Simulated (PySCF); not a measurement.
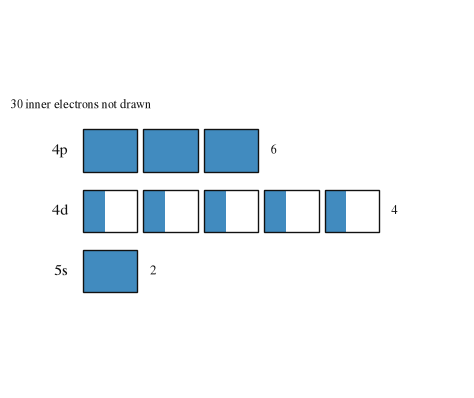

Figure 1. The outer shells of the nominal configuration: a box for each of the 2l + 1 orbitals, shaded by the share of the shell that is filled, with the electron count at the right.

## Mo: atomic calculation

- system: Mo, configuration 1s2 2s2 2p6 3s2 3p6 3d10 4s2 4p6 4d4 5s2, multiplicity 5.
- method: unrestricted r2SCAN, aug-cc-pVDZ-PP with ECP28, scalar-relativistic core potential (PySCF)

Results in brief:

| quantity | value |
| --- | --- |
| outcome | converged |
| total energy (valence electrons, under a core potential) | −67.836633 hartree |
| ⟨S²⟩ | 6.021 |
| ⟨L²⟩ | 6.77 |
| SCF iterations | 9 |
| hardware | 1 CPU thread, shared host |
| CPU time | 2 s (integrals apart) |

Remarks:

The driver held the occupations shell by shell, and empty d levels lie below the filled 5s. The script shown fixes the counts by irreducible representation only, so by itself it can fall to another configuration. This is not the ground configuration of the species.

Input:
```python
from pyscf import gto, scf, dft, mp, cc
mol = gto.M(atom="Mo 0 0 0", charge=0, spin=4, symmetry="D2h",
            basis="aug-cc-pVDZ-PP",
            ecp="aug-cc-pVDZ-PP")
mf = dft.UKS(mol, xc="R2SCAN")
mf.irrep_nelec = {'Ag': (3, 2), 'B1g': (1, 0), 'B2g': (1, 0), 'B3g': (1, 0), 'B1u': (1, 1), 'B2u': (1, 1), 'B3u': (1, 1)}
mf.kernel()
```

The script is an equivalent of what the driver set up; the driver started from orbitals of its own, so the log can be shorter than this script's would be, and it computed the properties (radii, ⟨L²⟩, response) afterwards. It held the occupations shell by shell, which the script's counts by irreducible representation don't always enforce.

Output (extracts):
```
damping factor = 0
level_shift factor = 0
DIIS = <class 'pyscf.scf.diis.CDIIS'>
diis_start_cycle = 1
diis_space = 10
diis_damp = 0
SCF conv_tol = 1e-09
SCF conv_tol_grad = None
number electrons alpha = 9  beta = 5
XC functionals = R2SCAN
    J. W. Furness, A. D. Kaplan, J. Ning, J. P. Perdew, and J. Sun.,  J. Phys. Chem. Lett. 11, 8208-8215 (2020)
    J. W. Furness, A. D. Kaplan, J. Ning, J. P. Perdew, and J. Sun.,  J. Phys. Chem. Lett. 11, 9248-9248 (2020)
    J. W. Furness, A. D. Kaplan, J. Ning, J. P. Perdew, and J. Sun.,  J. Phys. Chem. Lett. 11, 8208-8215 (2020)
    J. W. Furness, A. D. Kaplan, J. Ning, J. P. Perdew, and J. Sun.,  J. Phys. Chem. Lett. 11, 9248-9248 (2020)
cycle= 1 E= -67.8349585697327  delta_E= -0.00987  |g|= 0.0161  |ddm|= 0.439
cycle= 2 E= -67.835990207624  delta_E= -0.00103  |g|= 0.00833  |ddm|= 0.103
cycle= 3 E= -67.8364371008734  delta_E= -0.000447  |g|= 0.00425  |ddm|= 0.0713
cycle= 4 E= -67.8366200961794  delta_E= -0.000183  |g|= 0.00318  |ddm|= 0.0691
cycle= 5 E= -67.8366321914054  delta_E= -1.21e-05  |g|= 0.000586  |ddm|= 0.0154
cycle= 6 E= -67.8366329933401  delta_E= -8.02e-07  |g|= 0.000265  |ddm|= 0.00415
cycle= 7 E= -67.8366333546425  delta_E= -3.61e-07  |g|= 5.75e-05  |ddm|= 0.00369
cycle= 8 E= -67.8366333601157  delta_E= -5.47e-09  |g|= 1.07e-05  |ddm|= 0.000367
cycle= 9 E= -67.8366333602235  delta_E= -1.08e-10  |g|= 1.88e-06  |ddm|= 4.68e-05
converged SCF energy = -67.8366333602235  <S^2> = 6.0211489  2S+1 = 5.0084524
```

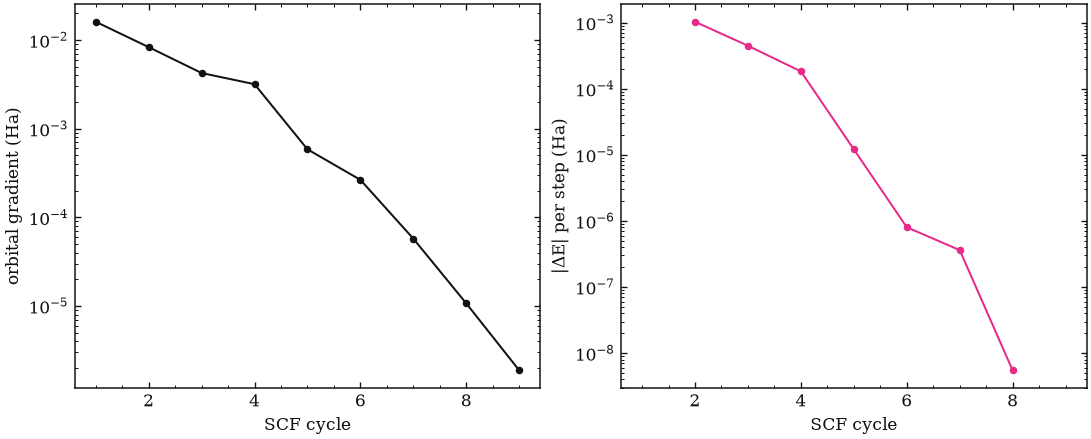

Figure 2. Convergence: orbital gradient and change of the energy from step to step (the smallest changes aren't drawn) against the SCF cycle. The residual falls at every step. It goes from 0.016 to 1.9×10⁻⁶ in 9 steps.

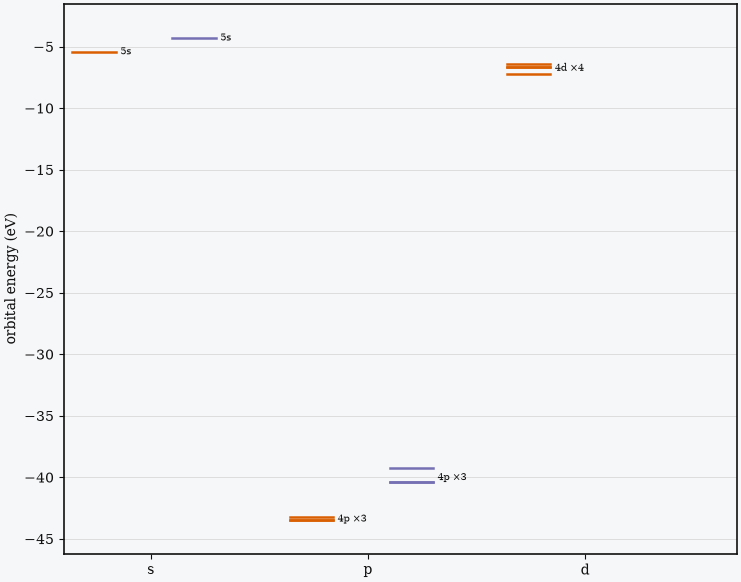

Figure 3. Orbital energies of the mean field, from the top down to −43.5 eV, by angular momentum, α spin at the left of each column and β at the right; ×n counts the orbitals under one label. Empty levels that the record names by l alone aren't drawn. The highest filled orbital is 5s β at −4.28 eV, the lowest empty one d α at −5.76 eV.
